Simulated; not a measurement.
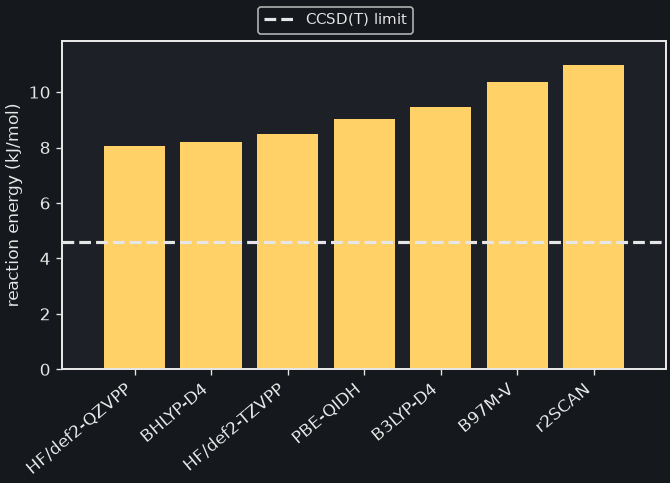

Electronic reaction energy of TiNH₃OCl₂ ([NH2][Ti]([OH])([Cl])[Cl]) + SiNH₅O₂ (N[SiH](O)O) → TiN₂H₄Cl₂ ([NH2][Ti]([NH2])([Cl])[Cl]) + SiH₄O₃ (O[SiH](O)O) (SMILES in brackets) at several levels (functionals in def2-TZVPP unless a basis is named), isolated molecules at PBE0-D4 triple-zeta geometries, minima by their frequencies, no zero-point or thermal terms. The line is frozen-core CCSD(T) at the basis limit (MP2 extrapolated from triple and quadruple zeta, plus CCSD(T) less MP2 in a smaller set). PBE-QIDH holds a correlation term that converges slowly with the basis, so part of the distance to the limit is basis error. No dispersion term is added to PBE-QIDH and r2SCAN.

What do zero-point energy and temperature add?

Zero-point change 0.0 kJ/mol; at 298.15 K and 1 bar the CCSD(T) limit plus thermal terms gives an enthalpy of reaction of 4.1 and a free energy of 5.8 kJ/mol (harmonic PBE0-D4 modes, ideal gas).

Give the values.

| level | kJ/mol | less CCSD(T) limit |
| --- | --- | --- |
| HF/def2-QZVPP | 8.1 | 3.5 |
| BHLYP-D4 | 8.2 | 3.6 |
| HF/def2-TZVPP | 8.5 | 3.9 |
| PBE-QIDH | 9.0 | 4.4 |
| B3LYP-D4 | 9.5 | 4.9 |
| B97M-V | 10.4 | 5.8 |
| r2SCAN | 11.0 | 6.4 |
| CCSD(T) limit | 4.6 | 0.0 |

Note: no scalar relativity up to krypton; outer-core shells are correlated without core-valence functions, which makes the correlated values less sure.
